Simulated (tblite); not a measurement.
## C$_{3}$H$_{7}$FSi: geometry relaxation

C$_{3}$H$_{7}$FSi, SMILES C[Si@@H]1C[C@@H]1F, computed with GFN1-xTB, R-SCC (tblite 0.8.0).

The geometry comes from this level: GFN2-xTB.

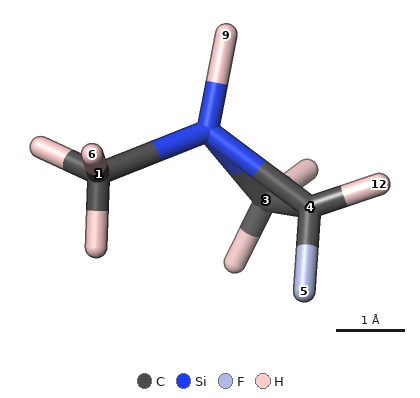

Fig. 1: The starting structure (stick view, seen at a tilt; atoms are numbered from 1 in the order of the input). Bond lengths as drawn: C–C 1.53 Å, C–F 1.38 Å, C–H 1.08 to 1.09 Å, C–Si 1.89 to 1.90 Å and H–Si 1.45 Å.

**Input file (script.py)**
```python
# GFN1-xTB geometry optimisation with ASE
import json
import numpy as np
from ase import Atom, Atoms
from tblite.ase import TBLite
from ase.units import kcal, mol as mol_
from ase.units import Debye
from ase.optimize import LBFGS

atoms = Atoms([
    Atom("C", (-0.885420, 1.215320, -1.142590)),
    Atom("Si", (0.567620, 0.185940, -0.520030)),
    Atom("C", (0.207420, -1.431710, 0.385230)),
    Atom("C", (0.607160, -0.283680, 1.319390)),
    Atom("F", (-0.391170, 0.146060, 2.165420)),
    Atom("H", (-0.657130, 2.277000, -1.106100)),
    Atom("H", (-1.765920, 1.042310, -0.531910)),
    Atom("H", (-1.131130, 0.966230, -2.171030)),
    Atom("H", (1.862780, 0.321340, -1.166650)),
    Atom("H", (-0.816420, -1.760060, 0.502630)),
    Atom("H", (0.889720, -2.269310, 0.361350)),
    Atom("H", (1.512480, -0.409440, 1.904300)),
])
start = atoms.get_positions()

atoms.calc = TBLite(method="GFN1-xTB", verbosity=0)
opt = LBFGS(atoms, trajectory="opt.traj", logfile="-")
done = opt.run(fmax=0.05, steps=300)
print("converged:", done, "after", opt.nsteps, "steps")
print(f"E: {atoms.get_potential_energy() / (kcal / mol_):.6f} kcal/mol")
print(f"Dipole: {np.linalg.norm(atoms.get_dipole_moment()) / Debye:.4f} D")
for a, q in zip(atoms, atoms.get_charges()):
    print(f"{a.symbol}{a.index + 1} {q:+.4f}")
print("Final positions (angstrom):")
for a in atoms:
    print(f"{a.symbol:<2} {a.x:12.6f} {a.y:12.6f} {a.z:12.6f}")
print(f"largest displacement {np.linalg.norm(atoms.positions - start, axis=1).max():.4f} angstrom")
json.dump(dict(energy=atoms.get_potential_energy(), forces=atoms.get_forces().tolist(), dipole=atoms.get_dipole_moment().tolist(), charges=atoms.get_charges().tolist(),
               symbols=atoms.get_chemical_symbols(), start=start.tolist(), final=atoms.positions.tolist(), success=bool(done)), open("results.json", "w"))
```

Machine: 1 thread of Intel Xeon @ 2.70GHz, 189 GiB of memory available, shared host.

Command:
```bash
python script.py
```

**Log**
```
Step     Time          Energy          fmax
LBFGS:    0 19:23:59     -463.827196        1.667936
LBFGS:    1 19:23:59     -463.897278        0.964679
LBFGS:    2 19:23:59     -463.939805        0.241713
LBFGS:    3 19:23:59     -463.944926        0.177719
LBFGS:    4 19:23:59     -463.948944        0.171137
LBFGS:    5 19:23:59     -463.952557        0.208710
LBFGS:    6 19:23:59     -463.955700        0.147042
LBFGS:    7 19:23:59     -463.957777        0.094004
LBFGS:    8 19:23:59     -463.959275        0.102699
LBFGS:    9 19:23:59     -463.960683        0.101560
LBFGS:   10 19:23:59     -463.961645        0.065586
LBFGS:   11 19:23:59     -463.962107        0.055241
LBFGS:   12 19:23:59     -463.962373        0.047070
converged: True after 12 steps
E: -10699.226587 kcal/mol
Dipole: 2.7321 D
C1 -0.1711
Si2 +0.2478
C3 -0.1856
C4 +0.1356
F5 -0.2945
H6 +0.0588
H7 +0.0699
H8 +0.0562
H9 -0.0468
H10 +0.0614
H11 +0.0438
H12 +0.0243
Final positions (angstrom):
C     -0.870372     1.220686    -1.151367
Si     0.579181     0.194602    -0.506514
C      0.222954    -1.435593     0.336007
C      0.642829    -0.231240     1.317339
F     -0.403688     0.106864     2.155948
H     -0.677619     2.299635    -1.127015
H     -1.769149     1.054051    -0.544563
H     -1.148006     0.983698    -2.185319
H      1.839105     0.338501    -1.206238
H     -0.798727    -1.761077     0.542047
H      0.881530    -2.300312     0.418258
H      1.501951    -0.469815     1.951428
largest displacement 0.0773 angstrom
```

**Trajectory as extended XYZ (Å, eV, eV/Å), 9 of the 13 frames kept, from step=0 to step=12**
```
12
Properties=species:S:1:pos:R:3:forces:R:3 step=0 energy=-463.82720
C    -0.8854    1.2153   -1.1426    0.5544  -0.2795   0.0746
Si    0.5676    0.1859   -0.5200    0.0713  -0.1731   0.5347
C     0.2074   -1.4317    0.3852   -0.1508  -0.3509  -1.2644
C     0.6072   -0.2837    1.3194    0.5420   1.5732  -0.1155
F    -0.3912    0.1461    2.1654   -0.2457  -0.1863   0.1882
H    -0.6571    2.2770   -1.1061   -0.0745   0.2991  -0.0541
H    -1.7659    1.0423   -0.5319   -0.3004   0.0148   0.1038
H    -1.1311    0.9662   -2.1710   -0.1945   0.0437  -0.2661
H     1.8628    0.3213   -1.1666   -0.1840  -0.0019  -0.0336
H    -0.8164   -1.7601    0.5026   -0.2038  -0.2248   0.2162
H     0.8897   -2.2693    0.3614    0.0548  -0.3731   0.2839
H     1.5125   -0.4094    1.9043    0.1312  -0.3413   0.3324
12
Properties=species:S:1:pos:R:3:forces:R:3 step=2 energy=-463.93980
C    -0.8700    1.2074   -1.1401   -0.0444   0.0587  -0.0464
Si    0.5725    0.1807   -0.5029    0.0589   0.1569  -0.1742
C     0.2044   -1.4378    0.3407    0.0234  -0.0532  -0.1078
C     0.6243   -0.2285    1.3132    0.1172   0.1393   0.1542
F    -0.3983    0.1373    2.1710    0.0586  -0.1363  -0.0595
H    -0.6609    2.2852   -1.1086   -0.0666  -0.0639  -0.0411
H    -1.7725    1.0438   -0.5315    0.0963   0.0402  -0.1019
H    -1.1379    0.9689   -2.1781   -0.0224   0.0619   0.0786
H     1.8539    0.3214   -1.1678   -0.1077   0.0155  -0.0342
H    -0.8232   -1.7695    0.5120    0.1507  -0.0420   0.0903
H     0.8909   -2.2850    0.3737   -0.1335  -0.0410   0.1636
H     1.5168   -0.4238    1.9185   -0.1305  -0.1359   0.0786
12
Properties=species:S:1:pos:R:3:forces:R:3 step=3 energy=-463.94493
C    -0.8694    1.2077   -1.1406   -0.0387   0.0570  -0.0440
Si    0.5741    0.1827   -0.5042   -0.0026   0.0876  -0.0823
C     0.2046   -1.4391    0.3346    0.0694   0.0836   0.0089
C     0.6279   -0.2208    1.3151    0.0287  -0.0320  -0.0146
F    -0.3980    0.1341    2.1705    0.0408  -0.0998  -0.0397
H    -0.6624    2.2849   -1.1096   -0.0532  -0.0321  -0.0384
H    -1.7714    1.0447   -0.5332    0.0712   0.0294  -0.0751
H    -1.1390    0.9702   -2.1775   -0.0204   0.0489   0.0477
H     1.8512    0.3216   -1.1685   -0.0426   0.0261  -0.0660
H    -0.8214   -1.7712    0.5145    0.1407  -0.0212   0.0742
H     0.8888   -2.2873    0.3777   -0.1115  -0.0299   0.1351
H     1.5151   -0.4275    1.9212   -0.0818  -0.1176   0.0944
12
Properties=species:S:1:pos:R:3:forces:R:3 step=4 energy=-463.94894
C    -0.8693    1.2089   -1.1419   -0.0049   0.0320  -0.0273
Si    0.5749    0.1857   -0.5060   -0.0373   0.0370  -0.0141
C     0.2062   -1.4379    0.3298    0.0808   0.1143   0.0906
C     0.6311   -0.2154    1.3153   -0.0047  -0.1472  -0.0872
F    -0.3972    0.1297    2.1696    0.0102  -0.0618  -0.0242
H    -0.6646    2.2843   -1.1111   -0.0336   0.0329  -0.0350
H    -1.7695    1.0459   -0.5359    0.0158   0.0149  -0.0288
H    -1.1403    0.9722   -2.1763   -0.0261   0.0292  -0.0162
H     1.8484    0.3224   -1.1706    0.0101   0.0356  -0.0912
H    -0.8173   -1.7730    0.5179    0.1179   0.0117   0.0556
H     0.8851   -2.2899    0.3836   -0.0762  -0.0071   0.1006
H     1.5124   -0.4329    1.9256   -0.0520  -0.0915   0.0770
12
Properties=species:S:1:pos:R:3:forces:R:3 step=6 energy=-463.95570
C    -0.8692    1.2127   -1.1456    0.0150   0.0120  -0.0117
Si    0.5747    0.1930   -0.5103    0.0123  -0.0439   0.0713
C     0.2134   -1.4314    0.3283    0.0392   0.0097   0.0905
C     0.6368   -0.2163    1.3126   -0.0145  -0.1416  -0.0370
F    -0.3956    0.1189    2.1661   -0.0488  -0.0058  -0.0189
H    -0.6701    2.2865   -1.1158   -0.0024   0.1137  -0.0282
H    -1.7663    1.0486   -0.5412   -0.0688  -0.0037   0.0424
H    -1.1442    0.9770   -2.1764   -0.0253  -0.0005  -0.1009
H     1.8447    0.3261   -1.1799    0.0332   0.0428  -0.0975
H    -0.8036   -1.7742    0.5269   -0.0063   0.0660   0.0335
H     0.8749   -2.2938    0.3990    0.0485   0.0000   0.0329
H     1.5045   -0.4471    1.9364    0.0181  -0.0487   0.0236
12
Properties=species:S:1:pos:R:3:forces:R:3 step=8 energy=-463.95927
C    -0.8696    1.2164   -1.1488   -0.0180   0.0221  -0.0106
Si    0.5759    0.1954   -0.5104    0.0437  -0.0238   0.0320
C     0.2192   -1.4287    0.3336   -0.0163  -0.0998  -0.0131
C     0.6389   -0.2260    1.3115    0.0157   0.0151   0.0829
F    -0.3971    0.1127    2.1624   -0.0480  -0.0014  -0.0286
H    -0.6733    2.2932   -1.1201   -0.0083   0.0330  -0.0245
H    -1.7676    1.0501   -0.5423   -0.0195   0.0114   0.0068
H    -1.1472    0.9798   -2.1812    0.0040   0.0087  -0.0271
H     1.8441    0.3307   -1.1906   -0.0169   0.0314  -0.0575
H    -0.7964   -1.7705    0.5336   -0.0743   0.0591   0.0250
H     0.8723   -2.2955    0.4092    0.0995  -0.0243   0.0073
H     1.5008   -0.4574    1.9431    0.0382  -0.0315   0.0074
12
Properties=species:S:1:pos:R:3:forces:R:3 step=9 energy=-463.96068
C    -0.8702    1.2184   -1.1502   -0.0176   0.0159  -0.0029
Si    0.5775    0.1953   -0.5091    0.0198  -0.0013   0.0003
C     0.2212   -1.4302    0.3357   -0.0217  -0.0909  -0.0328
C     0.6400   -0.2298    1.3129    0.0216   0.0503   0.0856
F    -0.3993    0.1103    2.1602   -0.0293  -0.0047  -0.0275
H    -0.6748    2.2971   -1.1225   -0.0145  -0.0253  -0.0210
H    -1.7689    1.0509   -0.5424    0.0191   0.0228  -0.0241
H    -1.1484    0.9810   -2.1843    0.0210   0.0159   0.0289
H     1.8436    0.3334   -1.1966   -0.0413   0.0226  -0.0327
H    -0.7959   -1.7672    0.5370   -0.0652   0.0400   0.0157
H     0.8745   -2.2969    0.4133    0.0812  -0.0250  -0.0007
H     1.5007   -0.4623    1.9460    0.0270  -0.0204   0.0113
12
Properties=species:S:1:pos:R:3:forces:R:3 step=10 energy=-463.96164
C    -0.8707    1.2200   -1.1513   -0.0004   0.0004   0.0090
Si    0.5790    0.1950   -0.5076   -0.0116   0.0070  -0.0133
C     0.2223   -1.4327    0.3363   -0.0108  -0.0438  -0.0188
C     0.6412   -0.2315    1.3151    0.0169   0.0355   0.0434
F    -0.4016    0.1085    2.1582   -0.0103  -0.0051  -0.0208
H    -0.6761    2.2997   -1.1247   -0.0141  -0.0533  -0.0156
H    -1.7697    1.0520   -0.5428    0.0345   0.0280  -0.0379
H    -1.1489    0.9823   -2.1861    0.0300   0.0153   0.0563
H     1.8425    0.3360   -1.2018   -0.0535   0.0155  -0.0147
H    -0.7969   -1.7641    0.5398   -0.0345   0.0209   0.0043
H     0.8777   -2.2986    0.4164    0.0448  -0.0132  -0.0083
H     1.5012   -0.4665    1.9485    0.0090  -0.0073   0.0165
12
Properties=species:S:1:pos:R:3:forces:R:3 step=12 energy=-463.96237
C    -0.8704    1.2207   -1.1514    0.0248  -0.0180   0.0201
Si    0.5792    0.1946   -0.5065   -0.0253  -0.0113   0.0053
C     0.2230   -1.4356    0.3360    0.0095   0.0192   0.0153
C     0.6428   -0.2312    1.3173    0.0040  -0.0162  -0.0215
F    -0.4037    0.1069    2.1559    0.0039  -0.0001  -0.0098
H    -0.6776    2.2996   -1.1270    0.0043  -0.0191  -0.0048
H    -1.7692    1.0540   -0.5446    0.0021   0.0181  -0.0133
H    -1.1480    0.9837   -2.1853    0.0247  -0.0043   0.0226
H     1.8391    0.3385   -1.2062   -0.0450   0.0108  -0.0088
H    -0.7987   -1.7611    0.5421    0.0121   0.0035  -0.0059
H     0.8815   -2.3003    0.4183   -0.0042   0.0099  -0.0156
H     1.5019   -0.4698    1.9514   -0.0107   0.0076   0.0163
```

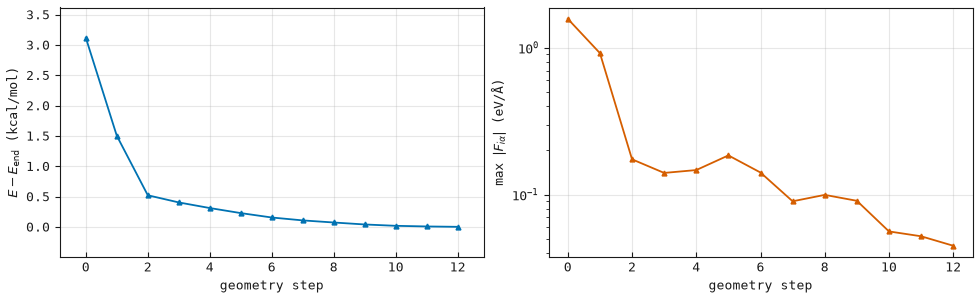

Fig. 2: Progress of the relaxation, step by step (steps are counted from 0).

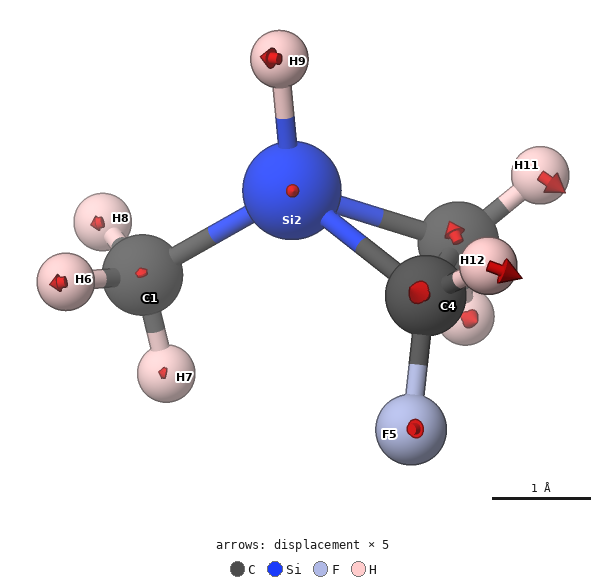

Fig. 3: The starting structure with the displacements as red arrows, magnified 5 times (ball-and-stick view, seen at a tilt). The two geometries are laid on each other by the best rigid fit. The energy falls by 3.12 kcal/mol in 12 geometry steps. The largest force component goes from 1.6 to 0.045 eV/Å. The largest move after the best rigid fit is that of H12, 0.077 Å. Largest moves by element: H 0.077 Å, C 0.063 Å, F 0.042 Å, Si 0.020 Å. Among the contacts that change: C3–C4 1.533 → 1.609 Å, Si2–C4 1.899 → 1.874 Å, Si2–C3 1.888 → 1.869 Å, C3–H10 1.082 → 1.092 Å. Among the angles that change: Si2–C3–H11 122.2° → 127.6°, Si2–C4–H12 124.6° → 129.8°, C3–C4–H12 117.3° → 113.3°. (Atoms are counted from 1 in the order of the input.)

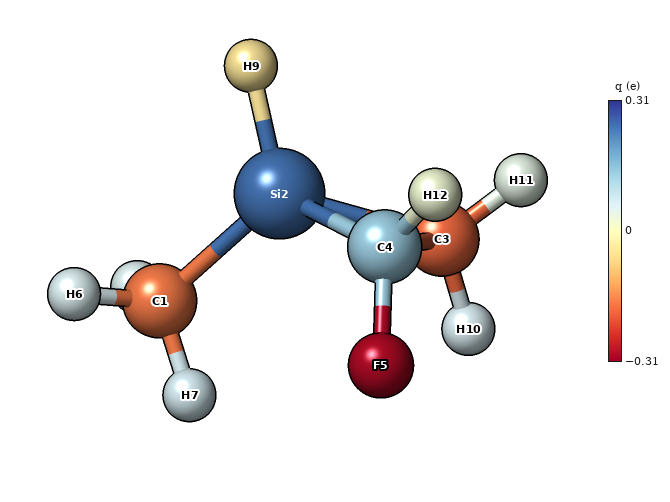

Fig. 4: Mulliken charges, as the colour of each atom (ball-and-stick view, seen at a tilt; atoms are numbered from 1 in the order of the input). By element: C −0.19 to +0.14, Si +0.25, F −0.29 and H −0.05 to +0.07 e.

**Summary**

- outcome: converged
- total energy: −17.050303 hartree
- largest force: 0.047 eV/Å
- dipole moment: 2.73 D
- wall time: 0.82 s
- peak memory: 0.11 GiB

**Remarks**

Settings chosen away from the usual ones: optimiser.
